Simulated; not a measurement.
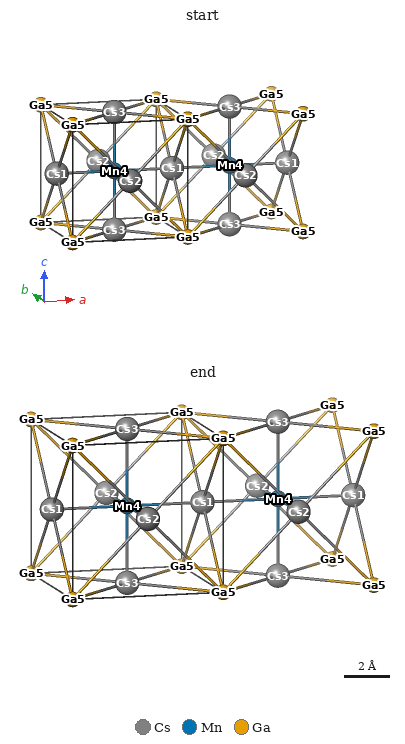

The structure of solid Cs3MnGa (built on the cubic perovskite type) (coarse preliminary run) before (top) and after (bottom) a relaxation, at one scale.

The picture is a ball-and-stick view of the cell of the calculation, repeated 2 × 1 × 1 with one cell outlined, seen slightly off an axis.

Case: cubic perovskite type (Pm-3m, No. 221).

Method: DFT PBE, scalar-relativistic, plane waves, PAW. Set-up: plane-wave cutoff 420 eV; k-point mesh 4 × 4 × 4; occupations gaussian; smearing width 0.1 eV; collinear spin; cell and atoms relaxed; force threshold 0.04 eV/Å; at most 70 steps.

What changed between the two?

Answer. The atoms keep their places relative to the cell (all moves are under 0.005 Å). The volume changes by +123.4 %, with a = b = c 5.409 → 7.071 Å (+30.7 %). Some distances before and after: Cs1–Ga5 3.825 → 5.000 Å, Cs1–Mn4 2.705 → 3.536 Å. The space group stays Pm-3m (No. 221). The energy falls by 532 meV per atom in 8 accepted moves (10 points after the start). All forces vanish by symmetry, so only the cell relaxes. The pressure goes from 6.72 to 0.09 GPa. The SCF was repeated twice at an unchanged geometry on a basis and grid sized afresh for the cell, which shifted the energy by 47.2 meV per atom at most. The run took 3 min on 1 thread of Arm Neoverse V2, on a shared host, peak memory 0.71 GiB.
